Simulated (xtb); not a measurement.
**CH5BFNSi (SMILES FCB1N[SiH2]1): GFN2-xTB**

Wanted: a geometry optimisation of CH5BFNSi. 

The results are computed with xtb 6.7.1.

6 further runs of the same task are left out: 1 that didn't finish, 5 set aside as unsound or not needed.

## Step 1: The structure to begin with

CH5BFNSi: 10 atoms, total charge 0, spin state singlet. As SMILES, `FCB1N[SiH2]1`. Geometry: a rough force-field guess. This is one conformer, not always the lowest. The run starts from this shape.

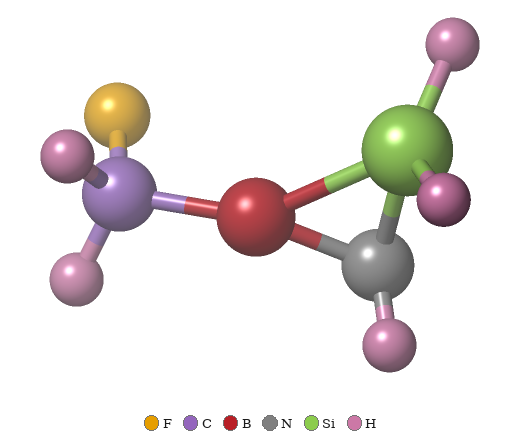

The structure, seen from a chosen angle (fluorine amber, carbon purple, boron red, nitrogen grey, silicon green, hydrogen pink).

## Step 2: A structure relaxation at GFN2-xTB

File detailed.inp:

```
$chrg 0
$spin 0
$end
```

File struc.sdf:

```

     RDKit          3D

 10 10  0  0  0  0  0  0  0  0999 V2000
   -1.0320    1.6062    1.5023 F   0  0  0  0  0  0  0  0  0  0  0  0
   -0.0093    0.7838    1.5666 C   0  0  0  0  0  0  0  0  0  0  0  0
   -0.0081   -0.1315    0.2644 B   0  0  0  0  0  0  0  0  0  0  0  0
   -0.5791   -1.2021   -0.5813 N   0  0  0  0  0  0  0  0  0  0  0  0
    0.2210   -0.2398   -1.7277 Si  0  0  0  0  0  4  0  0  0  0  0  0
    0.9354    1.3865    1.6248 H   0  0  0  0  0  0  0  0  0  0  0  0
   -0.0782    0.1540    2.4756 H   0  0  0  0  0  0  0  0  0  0  0  0
   -0.0608   -2.0707   -0.4490 H   0  0  0  0  0  0  0  0  0  0  0  0
   -0.6978    0.6128   -2.4602 H   0  0  0  0  0  0  0  0  0  0  0  0
    1.3918   -0.9503   -2.2124 H   0  0  0  0  0  0  0  0  0  0  0  0
  2  1  1  0
  3  2  1  0
  4  3  1  0
  5  4  1  0
  5  3  1  0
  6  2  1  0
  7  2  1  0
  8  4  1  0
  9  5  1  0
 10  5  1  0
M  END
$$$$
```

Started as:

```sh
$ xtb -o --json --input detailed.inp -- struc.sdf > xtb.out
```

The log of the run:

```text
* xtb version 6.7.1
[...]
          :  # basis functions                  31          :
[...]
          :  # electrons                        28          :
[...]
          :  Hamiltonian                  GFN2-xTB          :
[...]
          :  net charge                          0          :
          :  unpaired electrons                  0          :
[...]
   *** convergence criteria satisfied after 13 iterations ***
[...]
   *** GEOMETRY OPTIMIZATION CONVERGED AFTER 37 ITERATIONS ***
[...]
   *** convergence criteria satisfied after 3 iterations ***
[...]
         ::                     SUMMARY                     ::
         :::::::::::::::::::::::::::::::::::::::::::::::::::::
         :: total energy             -15.285291952085 Eh    ::
         :: gradient norm              0.000408251181 Eh/a0 ::
         :: HOMO-LUMO gap              3.863262157731 eV    ::
         ::.................................................::
         :: SCC energy               -15.420816251859 Eh    ::
         :: -> isotropic ES            0.052944663921 Eh    ::
         :: -> anisotropic ES          0.001080799689 Eh    ::
         :: -> anisotropic XC         -0.002545378895 Eh    ::
         :: -> dispersion             -0.004835018513 Eh    ::
         :: repulsion energy           0.135524299774 Eh    ::
         :: add. restraining           0.000000000000 Eh    ::
         :: total charge              -0.000000000000 e     ::
         :::::::::::::::::::::::::::::::::::::::::::::::::::::
[...]
        14        2.0000           -0.3536743              -9.6240 (HOMO)
        15                         -0.2117020              -5.7607 (LUMO)
[...]
     #   Z          covCN         q      C6AA      α(0)
     1   9 F        0.782    -0.282    12.116     4.112
     2   6 C        3.528     0.031    21.268     6.782
     3   5 B        2.688     0.196    18.525     7.228
     4   7 N        2.518    -0.390    30.137     8.153
     5  14 Si       3.601     0.414   100.238    19.229
     6   1 H        0.924     0.049     2.332     2.388
     7   1 H        0.924     0.049     2.332     2.388
     8   1 H        0.860     0.128     1.560     1.956
     9   1 H        0.918    -0.098     5.484     3.663
    10   1 H        0.918    -0.098     5.480     3.661
[...]
molecular dipole:
                 x           y           z       tot (Debye)
 q only:       -0.030      -0.551      -0.493
   full:       -0.161      -0.984      -0.176       2.575
molecular quadrupole (traceless):
[...]
          | TOTAL ENERGY              -15.285291952085 Eh   |
          | GRADIENT NORM               0.000408251181 Eh/α |
          | HOMO-LUMO GAP               3.863262157731 eV   |
           -------------------------------------------------
[...]
```

Standard error:

```text
normal termination of xtb
```

Wall time 0.15 s (1 thread of Intel Xeon 6975P-C (Granite Rapids), shared host).

Steps, from the record of the run:

| step | energy from the first frame kept (eV) |
| --- | --- |
| 0 | 0.0000 |
| 2 | -1.1440 |
| 4 | -1.5135 |
| 6 | -1.6691 |
| 8 | -1.7256 |
| 10 | -1.7352 |
| 12 | -1.7393 |
| 14 | -1.7490 |
| 16 | -1.7583 |
| 18 | -1.7682 |
| 20 | -1.7767 |
| 22 | -1.7935 |
| 24 | -1.8038 |
| 26 | -1.8099 |
| 28 | -1.8156 |
| 30 | -1.8168 |
| 32 | -1.8191 |
| 34 | -1.8198 |
| 36 | -1.8201 |

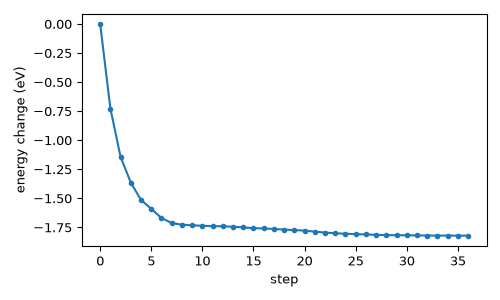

Energy along the run.

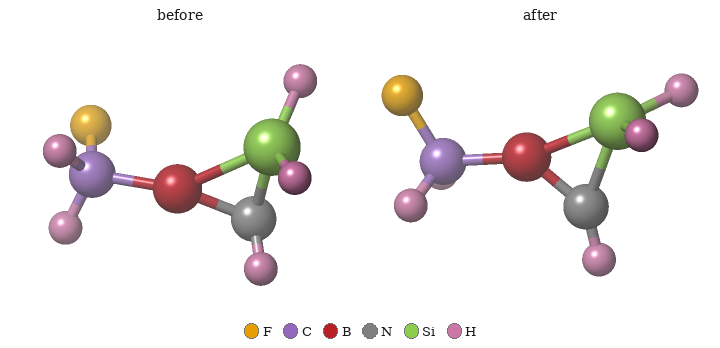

Before and after, at one scale.

After the run. Bond lengths: F1–C2 1.389 Å, C2–B3 1.579 Å, B3–N4 1.376 Å, B3–Si5 1.906 Å, N4–Si5 1.788 Å, C2–H6 1.097 Å, C2–H7 1.097 Å, N4–H8 1.007 Å, Si5–H9 1.465 Å, Si5–H10 1.465 Å. Some angles: F1–C2–B3 114.1°, C2–B3–N4 134.2°, C2–B3–Si5 162.2°, N4–B3–Si5 63.6°, B3–N4–Si5 72.8°, B3–Si5–N4 43.6°, F1–C2–H6 105.6°, F1–C2–H7 105.6°, B3–C2–H6 111.8°, B3–C2–H7 111.7°.

## Step 3: What came out

At GFN2-xTB:

```
                      quantity          value
       total energy at the end   -15.28529 Eh
                 dipole moment         2.58 D
                   HOMO energy       -9.62 eV
                   LUMO energy       -5.76 eV
                 HOMO–LUMO gap        3.86 eV
             dispersion energy  -12.69 kJ/mol
mean polarisability (D4 model)     59.6 bohr³
```

**Reading.** At the final geometry: Bond lengths: F1–C2 1.389 Å, C2–B3 1.579 Å, B3–N4 1.376 Å, B3–Si5 1.906 Å, N4–Si5 1.788 Å, C2–H6 1.097 Å, C2–H7 1.097 Å, N4–H8 1.007 Å, Si5–H9 1.465 Å, Si5–H10 1.465 Å. Some angles: F1–C2–B3 114.1°, C2–B3–N4 134.2°, C2–B3–Si5 162.2°, N4–B3–Si5 63.6°, B3–N4–Si5 72.8°, B3–Si5–N4 43.6°, F1–C2–H6 105.6°, F1–C2–H7 105.6°, B3–C2–H6 111.8°, B3–C2–H7 111.7°. The optimisation took 37 steps and changed the energy by -1.820 eV. Mulliken charges run from -0.39 on N4 to +0.41 on Si5.
